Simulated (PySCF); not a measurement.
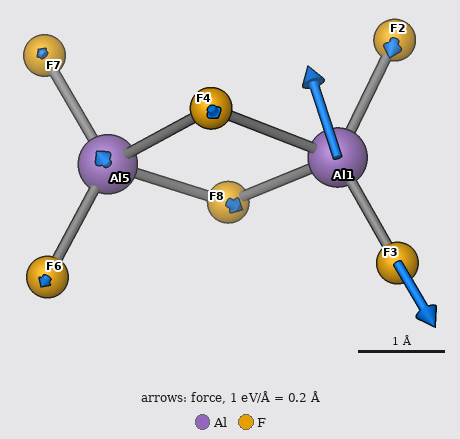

Starting geometry of Al2F6 with the computed forces as blue arrows. A ball-and-stick model, seen at a tilt.

The start comes from GFN2-xTB. Its atoms were then displaced at random by about 0.03 Å.

These are results of PySCF, PBE0-D3(BJ)/def2-SVP geometry optimisation, gas phase, not measurements. 

**What follows when this structure is relaxed?**

It isn't relaxed: the largest force vector, on Al1, is 6.16 eV/Å. The final displacements follow the starting forces only in part (cosine between the two patterns 0.42). The largest moves after the best rigid fit, 0.12 Å, are those of F2 and F3. By element the largest moves are F 0.12 Å, Al 0.08 Å. Some distances before and after: Al1–F3 1.534 → 1.644 Å, Al5–F8 1.725 → 1.815 Å, Al1–F2 1.689 → 1.643 Å, Al1–F4 1.845 → 1.814 Å. Among the angles between lasting bonds that change: F2–Al1–F8 103.3° → 110.6°, Al1–F4–Al5 94.1° → 99.7°, F2–Al1–F3 129.7° → 124.5°. Over 14 geometry steps the energy falls by 10.1 kcal/mol.

Cost: the PBE0-D3(BJ)/def2-SVP geometry optimisation behind this (8 atoms in its input) took 1.7 min (wall time) on one thread of Intel Xeon Platinum 8259CL, with a peak memory of 0.48 GiB. The host was shared, so the time is rough.
